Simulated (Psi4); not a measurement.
**GaHClF: molecular dynamics (part 1 of 2)**

The run: molecular dynamics of GaHClF, SMILES [F][GaH][Cl]. Method and program: PBE/cc-pVTZ, RKS (Psi4 1.11).

The geometry comes from this level: PBE0-D4/def2-TZVP.

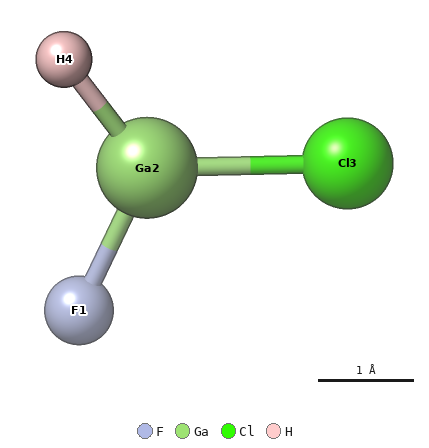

**Figure 1.** The starting structure (ball-and-stick view, seen at a tilt; atoms are numbered from 1 in the order of the input). Sticks mark near contacts. Bond lengths as drawn: Cl–Ga 2.12 Å, F–Ga 1.74 Å and Ga–H 1.54 Å.

The input (clfgah_ase.py)
```python
import numpy as np
from ase.calculators.psi4 import Psi4
from ase.io import read
from ase import units
from ase.md.velocitydistribution import MaxwellBoltzmannDistribution, Stationary
from ase.md.verlet import VelocityVerlet

atoms = read('clfgah.xyz')
calc = Psi4(atoms=atoms, method='pbe', basis='cc-pVTZ', memory='1600MB', num_threads=1, charge=0, multiplicity=1, label='calc')
atoms.calc = calc

MaxwellBoltzmannDistribution(atoms, temperature_K=300.0, rng=np.random.default_rng(204))
Stationary(atoms)
dyn = VelocityVerlet(atoms, 1.0 * units.fs)
def show():
    ep, ek = atoms.get_potential_energy(), atoms.get_kinetic_energy()
    print(f'step {dyn.nsteps:3d}  Epot {ep:14.6f}  Ekin {ek:9.6f}  Etot {ep + ek:14.6f} eV  T {atoms.get_temperature():7.1f} K')
dyn.attach(show)
dyn.run(25)
```

File clfgah.xyz
```
4
ClFGaH
F     -1.686800     0.040400     0.266300
Ga     0.024200     0.133600    -0.059000
Cl     1.066200    -1.658900     0.391700
H      0.652000     1.424600    -0.619400
```

Run on 1 thread of AMD EPYC (Zen 3), 176 GiB of memory available, shared host.

Launch command:
```bash
python clfgah_ase.py
```

What the program printed
```
gradient() will perform analytic gradient computation.

   => Loading Basis Set <=

    Name: CC-PVTZ
    Role: ORBITAL
    Keyword: BASIS

         ---------------------------------------------------------
                                   SCF
                              RKS Reference
                        1 Threads,   1525 MiB Core
         ---------------------------------------------------------

  ==> Geometry <==

    Molecular point group: c1
    Full point group: C1

    Geometry (in Angstrom), charge = 0, multiplicity = 1:

       Center              X                  Y                   Z               Mass
    ------------   -----------------  -----------------  -----------------  -----------------
         F           -1.705429270623     0.436193519181     0.403244724742    18.998403162730
         GA          -0.020305932118     0.521658729347    -0.192702932718    68.925573500000
         CL           0.950337239824    -1.314787208125     0.189898259585    34.968852682000
         H            0.563419154855     1.720529563922    -1.011455294877     1.007825032230

  Running in c1 symmetry.

  Rotational constants: A =      0.45963  B =      0.11684  C =      0.09318 [cm^-1]
  Rotational constants: A =  13779.38828  B =   3502.91051  C =   2793.49126 [MHz]
  Nuclear repulsion =  254.763650600924024

  Charge       = 0
  Multiplicity = 1
  Electrons    = 58
  Nalpha       = 29
  Nbeta        = 29

  ==> Algorithm <==

  SCF Algorithm Type is DF.
  DIIS enabled.
  MOM disabled.
  Fractional occupation disabled.
  Guess Type is SAD.
  Energy threshold   = 1.00e-08
  Density threshold  = 1.00e-08
  Integral threshold = 1.00e-12

  ==> Primary Basis <==

  Basis Set: CC-PVTZ
    Blend: CC-PVTZ
    Number of shells: 43
    Number of basis functions: 121
    Number of Cartesian functions: 138
    Spherical Harmonics?: true
    Max angular momentum: 3

  ==> DFT Potential <==

   => LibXC <=

    Version 7.1.2

   => Composite Functional: PBE <=

    PBE GGA Exchange-Correlation Functional

    Deriv               =              1
    GGA                 =           TRUE
    Meta                =          FALSE

    Exchange Hybrid     =          FALSE
    MP2 Hybrid          =          FALSE

   => Exchange Functionals <=

    1.0000     XC_GGA_X_PBE

   => Correlation Functionals <=

    1.0000     XC_GGA_C_PBE

   => LibXC Density Thresholds  <==

    XC_GGA_C_PBE:  1.00E-12
    XC_GGA_X_PBE:  1.00E-15

   => Molecular Quadrature <=

    Radial Scheme          =       TREUTLER
    Pruning Scheme         =           NONE
    Nuclear Scheme         =       TREUTLER

    Blocking Scheme        =         OCTREE
    BS radius alpha        =              1
    Pruning alpha          =              1
    Radial Points          =             75
    Spherical Points       =            302
    Total Points           =          86930
    Total Blocks           =            727
    Max Points             =            255
    Max Functions          =            121
    Weights Tolerance      =       1.00E-15

   => Loading Basis Set <=

    Name: (CC-PVTZ AUX)
    Role: JKFIT
    Keyword: DF_BASIS_SCF

  ==> Integral Setup <==

  DFHelper Memory: AOs need 0.052 GiB; user supplied 0.877 GiB.
  SCF_SUBTYPE=INCORE selected. In-core MEM_DF algorithm will be used.
  Using in-core AOs.

  ==> MemDFJK: Density-Fitted J/K Matrices <==

    J tasked:                   Yes
    K tasked:                    No
    wK tasked:                   No
    Memory [MiB]:               897
    Algorithm:                 Core
    Schwarz Cutoff:           1E-12
    Mask sparsity (%):       0.0000
    Fitting Condition:        1E-10

   => Auxiliary Basis Set <=

  Basis Set: (CC-PVTZ AUX)
    Blend: CC-PVTZ-JKFIT
    Number of shells: 123
    Number of basis functions: 437
    Number of Cartesian functions: 545
    Spherical Harmonics?: true
    Max angular momentum: 4

  Cached 100.0% of DFT collocation blocks in 0.241 [GiB].

  Minimum eigenvalue in the overlap matrix is 2.5262984175E-03.
  Reciprocal condition number of the overlap matrix is 6.2169970271E-04.
    Using symmetric orthogonalization.

  ==> Pre-Iterations <==

  SCF Guess: Superposition of Atomic Densities via on-the-fly atomic UHF (no occupation information).

   -------------------------
    Irrep   Nso     Nmo
   -------------------------
     A        121     121
   -------------------------
    Total     121     121
   -------------------------

  ==> Iterations <==

                           Total Energy        Delta E     RMS |[F,P]|

   @DF-RKS iter SAD: -2481.84083920623971   -2.48184e+03   0.00000e+00
   @DF-RKS iter   1: -2483.57317258231114   -1.73233e+00   1.79656e-02 ADIIS/DIIS
   @DF-RKS iter   2: -2434.41192461170567    4.91612e+01   7.63957e-02 ADIIS/DIIS
   @DF-RKS iter   3: -2484.41942079343153   -5.00075e+01   1.44789e-02 ADIIS/DIIS
   @DF-RKS iter   4: -2485.09775404490847   -6.78333e-01   1.21296e-03 ADIIS/DIIS
   @DF-RKS iter   5: -2485.08880292691811    8.95112e-03   1.73963e-03 ADIIS/DIIS
   @DF-RKS iter   6: -2485.10574818034638   -1.69453e-02   4.49659e-04 ADIIS/DIIS
   @DF-RKS iter   7: -2485.10653922593383   -7.91046e-04   1.12369e-04 ADIIS/DIIS
   @DF-RKS iter   8: -2485.10665642052254   -1.17195e-04   1.04861e-05 DIIS
   @DF-RKS iter   9: -2485.10665717668189   -7.56159e-07   3.60753e-06 DIIS
   @DF-RKS iter  10: -2485.10665726414345   -8.74616e-08   9.36689e-07 DIIS
   @DF-RKS iter  11: -2485.10665727032529   -6.18184e-09   1.16935e-07 DIIS
   @DF-RKS iter  12: -2485.10665727041714   -9.18590e-11   2.50982e-08 DIIS
   @DF-RKS iter  13: -2485.10665727042078   -3.63798e-12   6.56662e-09 DIIS
  Energy and wave function converged.

  ==> Post-Iterations <==

   Electrons on quadrature grid:
      Ntotal   =   58.0000557573 ; deviation = 5.576e-05

    Orbital Energies [Eh]
    ---------------------

    Doubly Occupied:

       1A   -371.000181     2A   -100.701517     3A    -45.396403
       4A    -40.241691     5A    -40.237455     6A    -40.236642
       7A    -24.221535     8A     -9.186264     9A     -7.008207
      10A     -7.003282    11A     -7.001961    12A     -5.327071
      13A     -3.659240    14A     -3.649236    15A     -3.646374
      16A     -1.033376    17A     -0.803816    18A     -0.789839
      19A     -0.787533    20A     -0.786710    21A     -0.781163
      22A     -0.733736    23A     -0.442599    24A     -0.358337
      25A     -0.353117    26A     -0.335142    27A     -0.309810
      28A     -0.302183    29A     -0.291162

    Virtual:

      30A     -0.091817    31A     -0.069189    32A     -0.005275
      33A      0.044208    34A      0.081611    35A      0.134418
      36A      0.139086    37A      0.162638    38A      0.166071
      39A      0.193155    40A      0.194087    41A      0.228011
      42A      0.264341    43A      0.334120    44A      0.363533
      45A      0.375252    46A      0.406463    47A      0.414174
      48A      0.446097    49A      0.507546    50A      0.513364
      51A      0.569735    52A      0.658152    53A      0.687046
      54A      0.789013    55A      0.807445    56A      0.826886
      57A      0.844256    58A      0.862715    59A      0.868686
      60A      0.904552    61A      0.924637    62A      0.933389
      63A      0.939881    64A      0.969041    65A      1.023463
      66A      1.042181    67A      1.090695    68A      1.159222
      69A      1.207588    70A      1.358635    71A      1.533650
      72A      1.730908    73A      1.797109    74A      1.838905
      75A      1.848816    76A      1.895543    77A      1.911806
      78A      1.935938    79A      1.946240    80A      1.981169
      81A      1.996206    82A      1.998718    83A      2.021170
      84A      2.072018    85A      2.095278    86A      2.167222
      87A      2.170058    88A      2.180614    89A      2.269137
      90A      2.349439    91A      2.361984    92A      2.395705
      93A      2.453555    94A      2.620545    95A      2.712105
      96A      3.005207    97A      3.193135    98A      3.244075
      99A      3.366017   100A      3.542598   101A      3.658370
     102A      3.791161   103A      3.883055   104A      4.356483
     105A      4.525123   106A      4.609874   107A      4.726735
     108A      4.795557   109A      6.764977   110A      6.765358
     111A      6.766405   112A      6.769661   113A      6.774416
     114A      6.785276   115A      6.806124   116A      8.153597
     117A      8.170156   118A      8.334899   119A      8.408415
     120A      8.430600   121A     10.774757

    Final Occupation by Irrep:
              A
    DOCC [    29 ]
    NA   [    29 ]
    NB   [    29 ]

  @DF-RKS Final Energy: -2485.10665727042078

   => Energetics <=

    Nuclear Repulsion Energy =            254.7636506009240236
    One-Electron Energy =               -3966.7205417612881320
    Two-Electron Energy =                1340.3886714197524270
    DFT Exchange-Correlation Energy =    -113.5384375298089310
    Empirical Dispersion Energy =           0.0000000000000000
    VV10 Nonlocal Energy =                  0.0000000000000000
    Total Energy =                      -2485.1066572704207829

Computation Completed

Properties will be evaluated at   0.000000,   0.000000,   0.000000 [a0]

Properties computed using the SCF density matrix

 Multipole Moments:

 ------------------------------------------------------------------------------------
     Multipole            Electronic (a.u.)      Nuclear  (a.u.)        Total (a.u.)
 ------------------------------------------------------------------------------------

 L = 1.  Multiply by 2.5417464519 to convert [e a0] to [Debye]
 Dipole X            :         -0.8637541            1.3999184            0.5361643
 Dipole Y            :          1.6180686           -1.0085292            0.6095394
 Dipole Z            :         -0.1221479           -0.2414565           -0.3636044
 Magnitude           :                                                    0.8895047

 ------------------------------------------------------------------------------------

	total time  =          9 seconds =       0.15 minutes

         ------------------------------------------------------------
                                   SCF GRAD
         ------------------------------------------------------------

  ==> Geometry <==

    Molecular point group: c1
    Full point group: C1

    Geometry (in Angstrom), charge = 0, multiplicity = 1:

       Center              X                  Y                   Z               Mass
    ------------   -----------------  -----------------  -----------------  -----------------
         F           -1.705429270623     0.436193519181     0.403244724742    18.998403162730
         GA          -0.020305932118     0.521658729347    -0.192702932718    68.925573500000
         CL           0.950337239824    -1.314787208125     0.189898259585    34.968852682000
         H            0.563419154855     1.720529563922    -1.011455294877     1.007825032230

  Nuclear repulsion =  254.763650600924024

  ==> Basis Set <==

  Basis Set: CC-PVTZ
    Blend: CC-PVTZ
    Number of shells: 43
    Number of basis functions: 121
    Number of Cartesian functions: 138
    Spherical Harmonics?: true
    Max angular momentum: 3

  ==> DFJKGrad: Density-Fitted SCF Gradients <==

    Gradient:                    1
    J tasked:                  Yes
    K tasked:                   No
    wK tasked:                  No
    Integrals threads:           1
    Memory [MiB]:             1144
    Schwarz Cutoff:          1E-12
    Fitting Condition:       1E-10

   => Auxiliary Basis Set <=

  Basis Set: (CC-PVTZ AUX)
    Blend: CC-PVTZ-JKFIT
    Number of shells: 123
    Number of basis functions: 437
    Number of Cartesian functions: 545
    Spherical Harmonics?: true
    Max angular momentum: 4

  ==> DFT Potential <==

   => LibXC <=

    Version 7.1.2

   => Composite Functional: PBE <=

    PBE GGA Exchange-Correlation Functional

    Deriv               =              1
    GGA                 =           TRUE
    Meta                =          FALSE

    Exchange Hybrid     =          FALSE
    MP2 Hybrid          =          FALSE

   => Exchange Functionals <=

    1.0000     XC_GGA_X_PBE

   => Correlation Functionals <=

    1.0000     XC_GGA_C_PBE

   => LibXC Density Thresholds  <==

    XC_GGA_C_PBE:  1.00E-12
    XC_GGA_X_PBE:  1.00E-15

   => Molecular Quadrature <=

    Radial Scheme          =       TREUTLER
    Pruning Scheme         =           NONE
    Nuclear Scheme         =       TREUTLER

    Blocking Scheme        =         OCTREE
    BS radius alpha        =              1
    Pruning alpha          =              1
    Radial Points          =             75
    Spherical Points       =            302
    Total Points           =          86930
    Total Blocks           =            727
    Max Points             =            255
    Max Functions          =            121
    Weights Tolerance      =       1.00E-15

  -Total Gradient:
     Atom            X                  Y                   Z
    ------   -----------------  -----------------  -----------------
       1       -0.010701493636    -0.003519839239     0.003356464864
       2        0.013903958684    -0.006042479761     0.002923520628
       3       -0.006404166863     0.007442127882    -0.002085064127
       4        0.002540895357     0.002486858706    -0.004309149533

	total time  =          5 seconds =       0.08 minutes
```

The Psi4 run behind this (4 atoms in its input) needed 7.3 min of wall time on one thread of AMD EPYC 7R43 (Zen 3). The machine was shared, so the time is rough.
